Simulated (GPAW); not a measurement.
**ScI3 monolayer in an electric field**

Aim: the dipole that a field along the normal induces in ScI3 monolayer.

Program: GPAW 26.7.0. Level of theory: GPAW, PAW setups; layer in a repeated cell with vacuum, relaxation of atoms and in-plane cell, in the first sound run; inputs show where later runs differ. Results are calculated unless marked as measured.

## Step 1: The structure

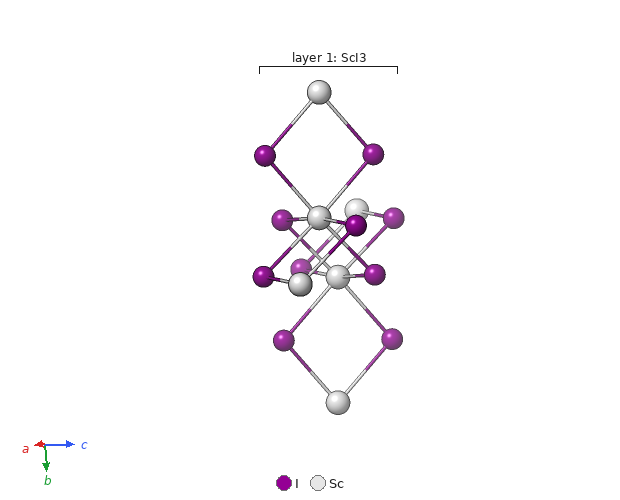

Start, viewed from the side, with the c axis across the page; iodine purple, scandium white. Some periodic images of atoms are drawn too.

The cell holds 8 atoms: 6 I and 2 Sc. Its edges and angles: a = 7.628 Å, b = 7.628 Å, c = 19.478 Å, α = 90.0°, β = 90.0°, γ = 120.0°. Vacuum lies along c.

## Step 2: Relaxing the atoms

Forces are removed first; all later runs use this geometry.

Input file run.py:

```python
import json
import numpy as np
from ase import Atoms
from ase.filters import FrechetCellFilter
from ase.optimize import BFGS
from gpaw import GPAW, PW

slab = Atoms(
    ['I', 'I', 'I', 'Sc', 'Sc', 'I', 'I', 'I'],
    positions=[
        [4.88160, 0.00000, 8.00000],
        [-2.44080, 4.22759, 8.00000],
        [1.37295, 2.37802, 8.00000],
        [-0.00000, 4.40374, 9.73907],
        [3.81375, 2.20187, 9.73907],
        [2.74590, 0.00000, 11.47814],
        [-1.37295, 2.37802, 11.47814],
        [2.44080, 4.22759, 11.47814]],
    cell=[[7.6275, 0.0, 0.0], [-3.81375, 6.60561, 0.0], [0.0, 0.0, 19.4781]],
    pbc=[True, True, True])

slab.calc = GPAW(mode=PW(600), xc='PBE', kpts={'size': (6, 6, 1), 'gamma': True},
                 occupations={'name': 'fermi-dirac', 'width': 0.05}, nbands='160%',
                 convergence={'density': 1e-05}, maxiter=200,
                 symmetry={'tolerance': 1e-3}, txt='slab.txt')
result = {}
# The in-plane cell is free; stress needs a cell that repeats along all three vectors
path = []
opt = BFGS(FrechetCellFilter(slab, mask=[1, 1, 0, 0, 0, 1]), maxstep=0.2)
opt.attach(lambda: path.append((slab.get_potential_energy(), slab.positions.tolist(), slab.get_forces().tolist())))
result['relaxed'] = bool(opt.run(fmax=0.02, steps=45))
result['path'] = path
result['cell'] = slab.cell.tolist()
print('in-plane lattice', slab.cell.cellpar().round(4)[[0, 1, 5]])
energy = slab.get_potential_energy()
fermi = slab.calc.get_fermi_level()
v = slab.calc.get_electrostatic_potential().mean((0, 1)) - fermi
n = slab.calc.get_pseudo_density().mean((0, 1))
L = slab.cell[2, 2]
z = np.arange(len(v)) * L / len(v)
low, high = slab.positions[:, 2].min(), slab.positions[:, 2].max()
below, above = np.interp([low - 5.8, high + 5.8], z, v)
slopes = [np.interp(x, z, np.gradient(v, z)) for x in (low - 5.8, high + 5.8)]
eps = np.array([[slab.calc.get_eigenvalues(k, s) for k in range(len(slab.calc.get_ibz_k_points()))]
                for s in range(slab.calc.get_number_of_spins())]) - fermi
top, bottom = eps[eps < 0].max(), eps[eps > 0].min()
dipole = slab.get_dipole_moment()[2]
print(f'energy {energy:.4f} eV, Fermi level {fermi:.4f} eV, dipole {dipole:.5f} e A')
print(f'potential 5.8 A off the faces, from the Fermi level: lower {below:.4f} eV, upper {above:.4f} eV')
print(f'slope of the potential there: lower {slopes[0]:.5f}, upper {slopes[1]:.5f} eV/A')
print(f'nearest levels on the mesh: {top:.4f} and {bottom:.4f} eV')
print('magnetic moment', round(slab.get_magnetic_moment(), 3))
result.update(energy=energy, fermi=fermi, dipole=dipole, below=below, above=above, slopes=slopes, edges=[top, bottom],
              z=z.tolist(), v=v.tolist(), n=n.tolist(), positions=slab.positions.tolist(),
              forces=slab.get_forces(apply_constraint=False).tolist(), moments=slab.get_magnetic_moments().tolist())
json.dump(result, open('result.json', 'w'))
```

Command:

```console
> OMP_NUM_THREADS=1 OPENBLAS_NUM_THREADS=1 python run.py
```

The log of the run:

```text
Step          Energy          fmax
BFGS:    0      -28.226013        0.695014
BFGS:    1      -28.265834        0.653762
BFGS:    2      -28.476527        0.165630
BFGS:    3      -28.483397        0.148733
BFGS:    4      -28.484276        0.139855
BFGS:    5      -28.495962        0.101370
BFGS:    6      -28.503374        0.092517
BFGS:    7      -28.507899        0.052301
BFGS:    8      -28.508644        0.041053
BFGS:    9      -28.508883        0.040025
BFGS:   10      -28.509302        0.040535
BFGS:   11      -28.510258        0.043733
BFGS:   12      -28.511942        0.052601
BFGS:   13      -28.513761        0.046762
BFGS:   14      -28.514787        0.020410
BFGS:   15      -28.514976        0.002577
in-plane lattice [  7.3486   7.3486 120.    ]
energy -28.5150 eV, Fermi level -2.3927 eV, dipole 0.00190 e A
potential 5.8 A off the faces, from the Fermi level: lower 5.2890 eV, upper 5.2878 eV
slope of the potential there: lower 0.00024, upper 0.00032 eV/A
nearest levels on the mesh: -1.0493 and 1.2076 eV
magnetic moment 0.0
```

The job ended after 53 min (1 thread of Arm Neoverse V2, shared host; peak memory 1.2 GiB).

This step gave:

| Property | Result |
| --- | --- |
| dipole along the normal | 0.001903 e·Å |
| levels nearest the Fermi level on the mesh | -1.049, 1.208 eV from the Fermi level |

The electrostatic potential energy of an electron (without an applied field's), less the Fermi level, planar mean by z:

| z (Å) | electrostatic potential energy of an electron (without an applied field's), less the Fermi level, planar mean (eV) |
| --- | --- |
| 0 | 5.29 |
| 1 | 5.29 |
| 2 | 5.29 |
| 3 | 5.29 |
| 4 | 5.29 |
| 5 | 5.28 |
| 6 | 5.18 |
| 7 | 3.08 |
| 8 | -13.2 |
| 9 | -1.05 |
| 10 | -2.85 |
| 11 | -7.32 |
| 12 | -2.84 |
| 13 | 4.82 |
| 14 | 5.26 |
| 15 | 5.29 |
| 16 | 5.29 |
| 17 | 5.29 |
| 18 | 5.29 |
| 19 | 5.29 |

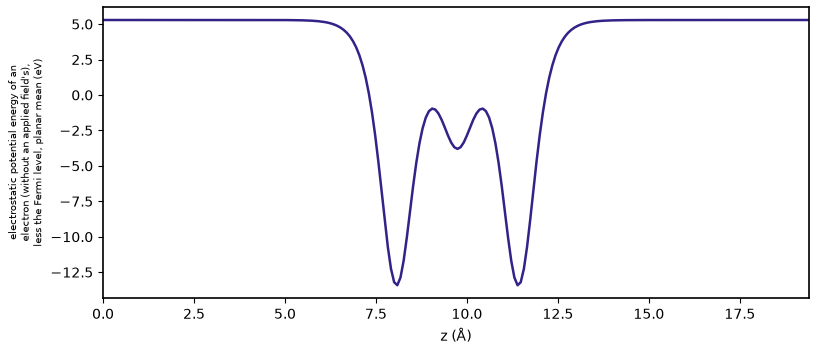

Electrostatic potential energy of an electron (without an applied field's), less the Fermi level, planar mean against z.

The pseudo valence density, planar mean oscillates, so the rows of the table below give means over windows of 2 Å about each position, cut where the curve ends. Its maxima inside the range that stand out by 2 % of the span (Å: e/Å³): 7.7: 0.242, 8.5: 0.272, 9.7: 0.505, 11.0: 0.272, 11.8: 0.242. Its minima: 8.0: 0.126, 9.0: 0.208, 10.4: 0.208, 11.5: 0.126.

Table of pseudo valence density, planar mean by z; means over each step:

| z (Å) | pseudo valence density, planar mean (e/Å³) |
| --- | --- |
| 4 | 4.8e-5 |
| 6 | 0.0182 |
| 8 | 0.201 |
| 10 | 0.309 |
| 12 | 0.151 |
| 14 | 0.00404 |
| 16 | 1.0e-5 |

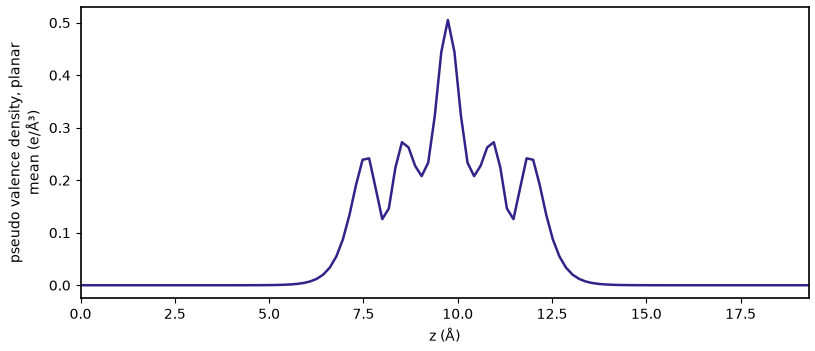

Pseudo valence density, planar mean against z.

The relaxation lowered the energy of the cell by 0.289 eV (energies extrapolated to zero smearing; the optimiser's log prints free energies). The largest force left on a free atom is 0.0025 eV/Å.

## Step 3: The slab's potential

With the geometry fixed, the planar mean of the potential gives the vacuum level on each side.

This step: GPAW, PAW setups; slab in vacuum (GPAW 26.7.0).

The cell differs from the one that the last finished run ended in (c 19.478 → 19.363 Å).

Input file run.py:

```python
import json
import numpy as np
from ase import Atoms
from gpaw import GPAW, PW

slab = Atoms(
    ['I', 'I', 'I', 'Sc', 'Sc', 'I', 'I', 'I'],
    positions=[
        [4.71916, -0.00000, 8.00000],
        [-2.35958, 4.08691, 8.00000],
        [1.31474, 2.27719, 8.00000],
        [-0.00000, 4.24274, 9.68137],
        [3.67432, 2.12137, 9.68137],
        [2.62948, 0.00000, 11.36274],
        [-1.31474, 2.27719, 11.36274],
        [2.35958, 4.08691, 11.36274]],
    cell=[[7.34864, -0.0, 0.0], [-3.67432, 6.36411, 0.0], [0.0, 0.0, 19.3627]],
    pbc=[True, True, False])

slab.calc = GPAW(mode=PW(400), xc='PBE', kpts={'size': (6, 6, 1), 'gamma': True},
                 occupations={'name': 'fermi-dirac', 'width': 0.05}, nbands='160%',
                 convergence={'density': 1e-05}, maxiter=200,
                 poissonsolver={'dipolelayer': 'xy'},
                 symmetry={'tolerance': 1e-3}, txt='slab.txt')
result = {}
energy = slab.get_potential_energy()
fermi = slab.calc.get_fermi_level()
v = slab.calc.get_electrostatic_potential().mean((0, 1)) - fermi
n = slab.calc.get_pseudo_density().mean((0, 1))
L = slab.cell[2, 2]
z = np.arange(len(v)) * L / len(v)
low, high = slab.positions[:, 2].min(), slab.positions[:, 2].max()
below, above = np.interp([low - 5.8, high + 5.8], z, v)
slopes = [np.interp(x, z, np.gradient(v, z)) for x in (low - 5.8, high + 5.8)]
eps = np.array([[slab.calc.get_eigenvalues(k, s) for k in range(len(slab.calc.get_ibz_k_points()))]
                for s in range(slab.calc.get_number_of_spins())]) - fermi
top, bottom = eps[eps < 0].max(), eps[eps > 0].min()
dipole = slab.get_dipole_moment()[2]
print(f'energy {energy:.4f} eV, Fermi level {fermi:.4f} eV, dipole {dipole:.5f} e A')
print(f'potential 5.8 A off the faces, from the Fermi level: lower {below:.4f} eV, upper {above:.4f} eV')
print(f'slope of the potential there: lower {slopes[0]:.5f}, upper {slopes[1]:.5f} eV/A')
print(f'nearest levels on the mesh: {top:.4f} and {bottom:.4f} eV')
print('magnetic moment', round(slab.get_magnetic_moment(), 3))
result.update(energy=energy, fermi=fermi, dipole=dipole, below=below, above=above, slopes=slopes, edges=[top, bottom],
              z=z.tolist(), v=v.tolist(), n=n.tolist(), positions=slab.positions.tolist(),
              forces=slab.get_forces(apply_constraint=False).tolist(), moments=slab.get_magnetic_moments().tolist())
json.dump(result, open('result.json', 'w'))
```

The log of the run:

```text
energy -28.4979 eV, Fermi level -2.3384 eV, dipole 0.00190 e A
potential 5.8 A off the faces, from the Fermi level: lower 5.2541 eV, upper 5.2487 eV
slope of the potential there: lower -0.00004, upper 0.00004 eV/A
nearest levels on the mesh: -1.0861 and 1.1731 eV
magnetic moment 0.0
```

It took 1.9 min on 1 thread; peak memory 0.46 GiB.

Numbers from this step:

```yaml
dipole_along_the_normal: 0.001900 e·Å
levels_nearest_the_fermi_level_on_the_mesh: -1.086, 1.173 eV from the Fermi level
upper_work_function: 5.249 eV
lower_work_function: 5.254 eV
upper_ionisation_energy: 6.335 eV
```

Table of electrostatic potential energy of an electron (without an applied field's), less the Fermi level, planar mean by z:

| z (Å) | electrostatic potential energy of an electron (without an applied field's), less the Fermi level, planar mean (eV) |
| --- | --- |
| 0 | 5.25 |
| 1 | 5.25 |
| 2 | 5.25 |
| 3 | 5.25 |
| 4 | 5.25 |
| 5 | 5.25 |
| 6 | 5.12 |
| 7 | 2.66 |
| 8 | -13.3 |
| 9 | -1.03 |
| 10 | -2.52 |
| 11 | -8.56 |
| 12 | -1.83 |
| 13 | 4.85 |
| 14 | 5.23 |
| 15 | 5.25 |
| 16 | 5.25 |
| 17 | 5.25 |
| 18 | 5.25 |
| 19 | 5.25 |

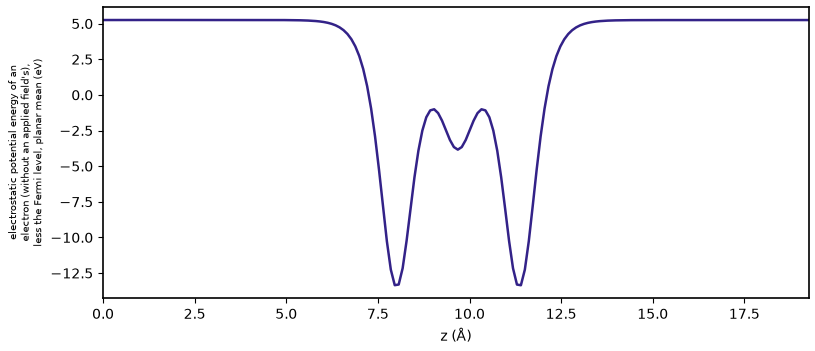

Electrostatic potential energy of an electron (without an applied field's), less the Fermi level, planar mean against z.

The pseudo valence density, planar mean oscillates, so the rows of the table below give means over windows of 1.08 Å about each position, cut where the curve ends. Its maxima inside the range that stand out by 2 % of the span (Å: e/Å³): 7.5: 0.248, 8.6: 0.268, 9.7: 0.505, 10.8: 0.268, 11.8: 0.248. Its minima: 8.0: 0.124, 9.0: 0.209, 10.3: 0.209, 11.4: 0.124.

The pseudo valence density, planar mean by z; means over each step:

| z (Å) | pseudo valence density, planar mean (e/Å³) |
| --- | --- |
| 3.78 | 1.3e-5 |
| 4.86 | 3.4e-4 |
| 5.94 | 0.00868 |
| 7.02 | 0.129 |
| 8.10 | 0.202 |
| 9.18 | 0.310 |
| 10.26 | 0.295 |
| 11.34 | 0.200 |
| 12.42 | 0.115 |
| 13.50 | 0.00696 |
| 14.58 | 2.7e-4 |
| 15.66 | 1.1e-5 |

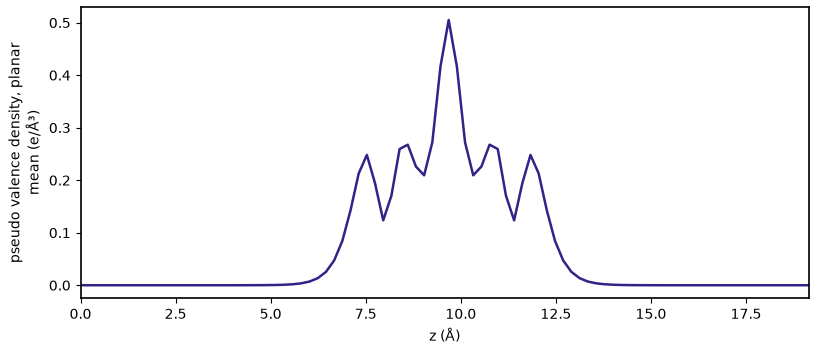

Pseudo valence density, planar mean against z.

The layer is gapped, so the Fermi level lies somewhere inside the gap, set by smearing and numerics, and these work functions are no property of the material; the band edges below the vacuum level are. The potential is flat to 3.7e-5 eV/Å where it is read, so the vacuum is wide enough.

## Step 4: In a field

A uniform field along the normal polarises the slab; the atoms stay fixed, so this is the electronic response alone.

Changes to run.py since step 3:

```diff
@@ -4,2 +4,3 @@
 from gpaw import GPAW, PW
+from gpaw.external import ConstantElectricField
 
@@ -23,2 +24,3 @@
                  poissonsolver={'dipolelayer': 'xy'},
+                 external=ConstantElectricField(-0.2, [0, 0, 1]),
                  symmetry={'tolerance': 1e-3}, txt='slab.txt')
```

The log of the run:

```text
energy -28.5253 eV, Fermi level -2.3271 eV, dipole -0.27379 e A
potential 5.8 A off the faces, from the Fermi level: lower 4.7114 eV, upper 5.7707 eV
slope of the potential there: lower -0.00003, upper 0.00004 eV/A
nearest levels on the mesh: -1.0966 and 1.1604 eV
magnetic moment 0.0
```

Wall time 5.6 min (1 thread); peak memory 0.74 GiB.

This step gave:

* dipole along the normal: -0.2738 e·Å
* levels nearest the Fermi level on the mesh: -1.097, 1.160 eV from the Fermi level
* potential below the slab, the applied field's own ramp left out: 4.711 eV from the Fermi level
* potential above the slab, the applied field's own ramp left out: 5.771 eV from the Fermi level

The electrostatic potential energy of an electron (without an applied field's), less the Fermi level, planar mean by z:

| z (Å) | electrostatic potential energy of an electron (without an applied field's), less the Fermi level, planar mean (eV) |
| --- | --- |
| 0 | 5.24 |
| 2 | 4.71 |
| 4 | 4.71 |
| 6 | 4.59 |
| 8 | -13.6 |
| 10 | -2.48 |
| 12 | -1.44 |
| 14 | 5.75 |
| 16 | 5.77 |
| 18 | 5.77 |

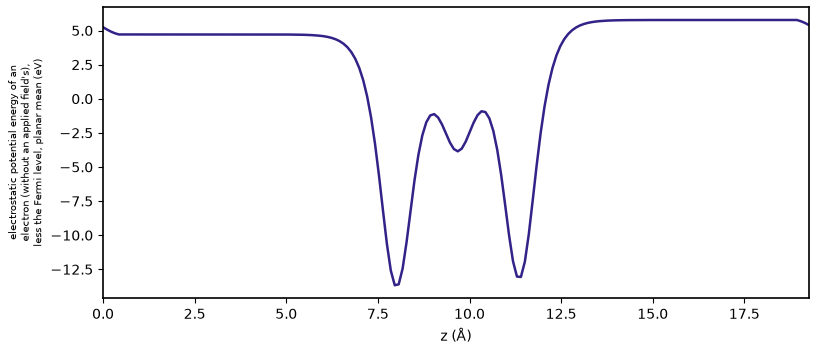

Electrostatic potential energy of an electron (without an applied field's), less the Fermi level, planar mean, plotted against z.

Force by atom:

| atom | x (eV/Å) | y (eV/Å) | z (eV/Å) | size |
| --- | --- | --- | --- | --- |
| I1 | -0.019 | 0.000 | 0.035 | 0.039 |
| I2 | 0.009 | -0.016 | 0.035 | 0.039 |
| I3 | 0.009 | 0.016 | 0.035 | 0.039 |
| Sc4 | 0.000 | 0.000 | -0.105 | 0.105 |
| Sc5 | 0.000 | 0.000 | -0.105 | 0.105 |
| I6 | -0.015 | 0.000 | 0.036 | 0.039 |
| I7 | 0.008 | -0.013 | 0.036 | 0.039 |
| I8 | 0.007 | 0.013 | 0.036 | 0.039 |

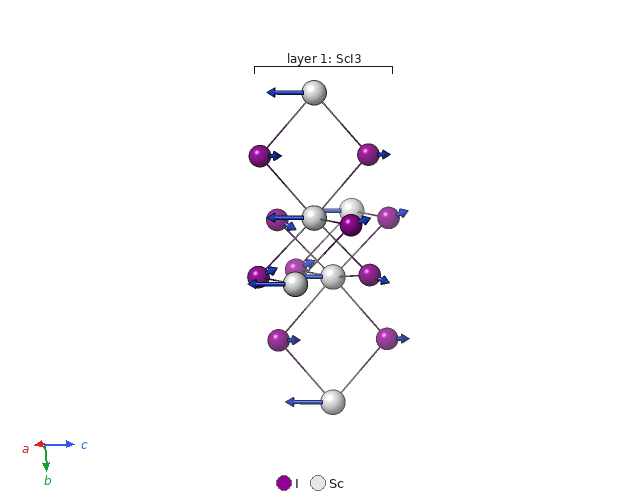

Force as arrows, the longest 0.105 eV/Å. Some periodic images of atoms are drawn too.

The dipole is now -0.274 e Å, against 0.0019 in the run without a field.

## Step 5: Field on

Changes to run.py since step 4:

```diff
@@ -24,3 +24,3 @@
                  poissonsolver={'dipolelayer': 'xy'},
-                 external=ConstantElectricField(-0.2, [0, 0, 1]),
+                 external=ConstantElectricField(-0.1, [0, 0, 1]),
                  symmetry={'tolerance': 1e-3}, txt='slab.txt')
```

The log of the run:

```text
energy -28.5048 eV, Fermi level -2.3307 eV, dipole -0.13687 e A
potential 5.8 A off the faces, from the Fermi level: lower 4.9791 eV, upper 5.5087 eV
slope of the potential there: lower -0.00004, upper 0.00004 eV/A
nearest levels on the mesh: -1.0937 and 1.1650 eV
magnetic moment 0.0
```

Elapsed: 5.6 min, on 1 thread; peak memory 0.74 GiB.

This step gave:

- dipole along the normal: -0.1369 e·Å
- levels nearest the Fermi level on the mesh: -1.094, 1.165 eV from the Fermi level
- potential below the slab, the applied field's own ramp left out: 4.979 eV from the Fermi level
- potential above the slab, the applied field's own ramp left out: 5.509 eV from the Fermi level

The electrostatic potential energy of an electron (without an applied field's), less the Fermi level, planar mean by z:

| z (Å) | electrostatic potential energy of an electron (without an applied field's), less the Fermi level, planar mean (eV) |
| --- | --- |
| 0 | 5.24 |
| 1 | 4.98 |
| 2 | 4.98 |
| 3 | 4.98 |
| 4 | 4.98 |
| 5 | 4.97 |
| 6 | 4.85 |
| 7 | 2.42 |
| 8 | -13.5 |
| 9 | -1.10 |
| 10 | -2.50 |
| 11 | -8.46 |
| 12 | -1.63 |
| 13 | 5.10 |
| 14 | 5.49 |
| 15 | 5.51 |
| 16 | 5.51 |
| 17 | 5.51 |
| 18 | 5.51 |
| 19 | 5.48 |

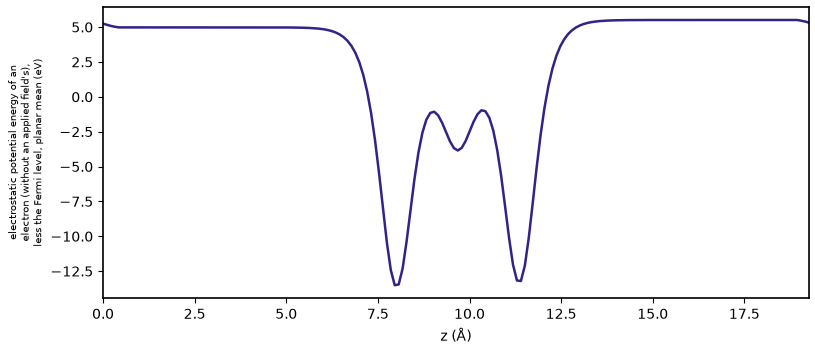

Electrostatic potential energy of an electron (without an applied field's), less the Fermi level, planar mean, plotted against z.

Force by atom:

| atom | x (eV/Å) | y (eV/Å) | z (eV/Å) | size |
| --- | --- | --- | --- | --- |
| I1 | -0.0103 | 0.0000 | 0.0182 | 0.0209 |
| I2 | 0.0051 | -0.0089 | 0.0182 | 0.0209 |
| I3 | 0.0052 | 0.0089 | 0.0182 | 0.0209 |
| Sc4 | 0.0000 | 0.0000 | -0.0525 | 0.0525 |
| Sc5 | 0.0000 | 0.0000 | -0.0525 | 0.0525 |
| I6 | -0.0064 | 0.0000 | 0.0168 | 0.0180 |
| I7 | 0.0032 | -0.0056 | 0.0168 | 0.0180 |
| I8 | 0.0032 | 0.0056 | 0.0169 | 0.0180 |

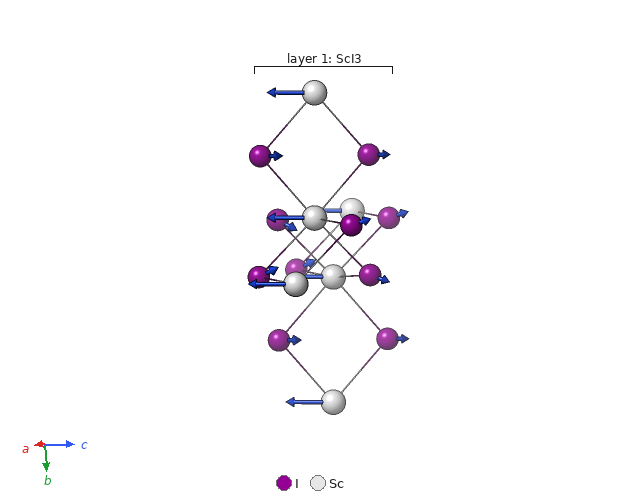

Force as arrows, the longest 0.0525 eV/Å. Some periodic images of atoms are drawn too.

The dipole is now -0.137 e Å, against 0.0019 in the run without a field.

## Step 6: In a field

Changes to run.py since step 5:

```diff
@@ -24,3 +24,3 @@
                  poissonsolver={'dipolelayer': 'xy'},
-                 external=ConstantElectricField(-0.1, [0, 0, 1]),
+                 external=ConstantElectricField(-0.05, [0, 0, 1]),
                  symmetry={'tolerance': 1e-3}, txt='slab.txt')
```

The log of the run:

```text
energy -28.4996 eV, Fermi level -2.3217 eV, dipole -0.06844 e A
potential 5.8 A off the faces, from the Fermi level: lower 5.1025 eV, upper 5.3672 eV
slope of the potential there: lower -0.00004, upper 0.00004 eV/A
nearest levels on the mesh: -1.1027 and 1.1564 eV
magnetic moment 0.0
```

Elapsed: 6 min, on 1 thread; peak memory 0.74 GiB.

(Part 1 of 2 ends here.)

[Logs are printed without paths, hosts, clocks, repeated set-up lines and the standing remarks that a program may print on its own settings, such as how far it seeks lower states.]

[Hosts, paths, dates, database ids (printed as entryN), source tags and the programs' standing remarks are cut or masked in the printed files.]
